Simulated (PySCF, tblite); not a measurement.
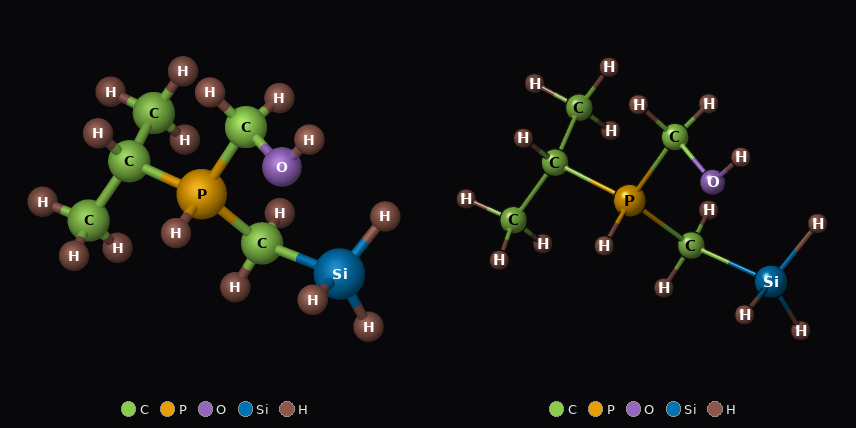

The same structure drawn twice, from different directions.

The species has charge +1 and is a spin singlet. Computed geometry: GFN2-xTB optimisation. A GFN2-xTB frequency run at this geometry shows a minimum.

What does the picture show?

Formula C₅H₁₆OPSi⁺. SMILES: `CC(C)[P@H+](CO)C[SiH3]`. It has no ring. Among its groups: alcohol, Si–H bond. This geometry has C1 symmetry. Coordination: 5 C tetrahedral; 1 P tetrahedral; 1 O bent; 1 Si tetrahedral.

More results for the same structure follow; atom numbers are the same in all pictures, views and colours differ.

**NMR shielding**

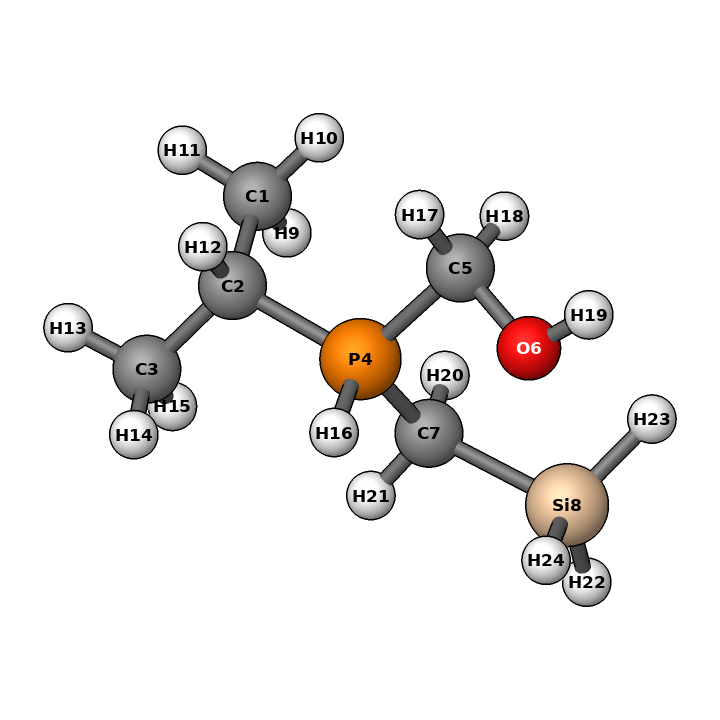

A GFN2-xTB frequency run at this geometry shows a minimum. Method: GIAO PBE0/pcSseg-1 NMR shielding, non-relativistic, gas phase (PySCF 2.14.0). Principal shieldings σ11 ≤ σ22 ≤ σ33, span Ω = σ33 − σ11, skew κ = 3(σiso − σ22)/Ω.

Give the shielding tensors of the Si atoms.

```
atom    σ11    σ22    σ33   σiso     Ω     κ
 Si8  405.1  410.7  432.2  416.0  27.1  0.59
```

Shieldings and span in ppm.

**Electronic properties**

A GFN2-xTB frequency run at this geometry shows a minimum. Method: PBE0/pcSseg-1, gas phase (PySCF 2.14.0).

What is the LUMO energy (Kohn–Sham orbital)?

−3.92 eV.

Estimate the HOMO energy (Kohn–Sham orbital).

−12.63 eV.

**Quadrupole coupling**

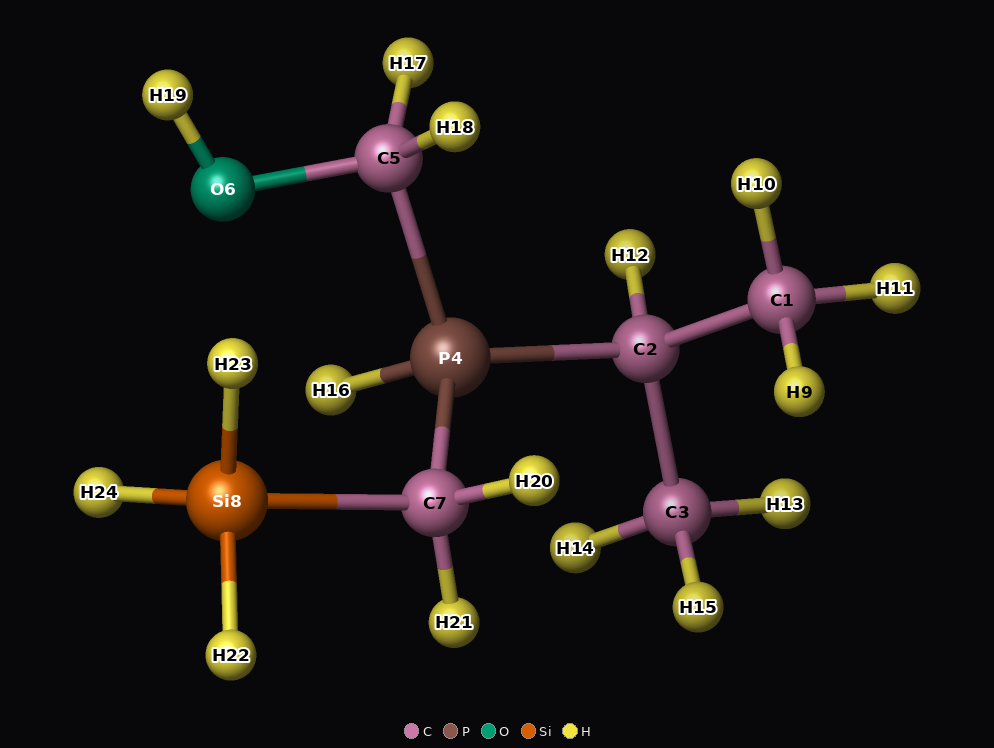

A GFN2-xTB frequency run at this geometry shows a minimum. Electric field gradients from the ground-state density, PBE0/pcSseg-1 (PySCF 2.14.0), non-relativistic apart from any core potentials.

Give the largest field-gradient component, the quadrupole coupling constant and the asymmetry for 17O at O6 (Q = −25.6 mb), 2H at H9 (Q = 2.86 mb), 2H at H10 (Q = 2.86 mb).

| atom | V_zz (a.u.) | e²qQ/h (MHz) | η |
| --- | --- | --- | --- |
| O6 | −2.031 | 12.22 | 0.94 |
| H9 | 0.308 | 0.207 | 0.04 |
| H10 | 0.308 | 0.207 | 0.04 |

The geometry is semi-empirical. Around P, Si such bond lengths and angles can be off by a tenth of an ångström or more and by several degrees, and values that hang on the shape move with them.

One of the runs behind this, the PBE0/pcSseg-1 NMR shielding run (24 atoms in its input), took 2.3 min of wall time on one thread (processor not recorded).
